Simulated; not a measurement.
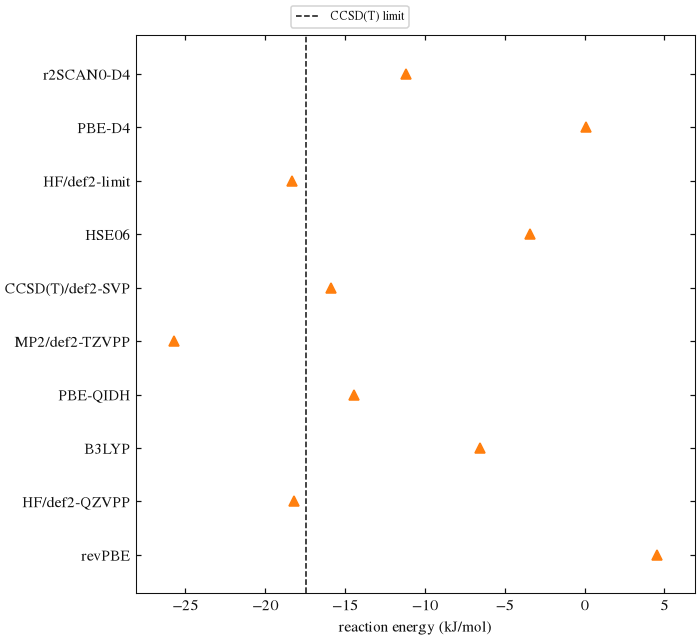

Electronic reaction energy of Si₂H₆O₂ (O[SiH](O)[SiH3]) + CH₅Sb ([CH3][SbH2]) → CH₇SbSi ([SiH3][CH2][SbH2]) + SiH₄O₂ (O[SiH2]O) (SMILES in brackets) at several levels (functionals in def2-TZVPP unless a basis is named), isolated molecules at PBE0-D4 triple-zeta geometries, minima by their frequencies, no zero-point or thermal terms. The line is frozen-core CCSD(T) at the basis limit (MP2 extrapolated from triple and quadruple zeta, plus CCSD(T) less MP2 in a smaller set). PBE-QIDH holds a correlation term that converges slowly with the basis, so part of the distance to the limit is basis error. No dispersion term is added to HSE06, PBE-QIDH, B3LYP and revPBE. The distance of CCSD(T)/def2-SVP and MP2/def2-TZVPP to the limit includes basis error. Core potentials past Kr.

Q: What range do the values span, the line included?

A: From −25.7 kJ/mol (MP2/def2-TZVPP) to 4.5 kJ/mol (revPBE).

Q: Which level comes closest to the line (CCSD(T) limit), and which misses most?

A: Closest HF/def2-QZVPP (−18.2 kJ/mol), against −17.4 kJ/mol; farthest revPBE (4.5 kJ/mol).

Caveats: outer-core shells are correlated without core-valence functions, which makes the correlated values less sure; spin-orbit coupling is left out, and with Sb it can shift these values.
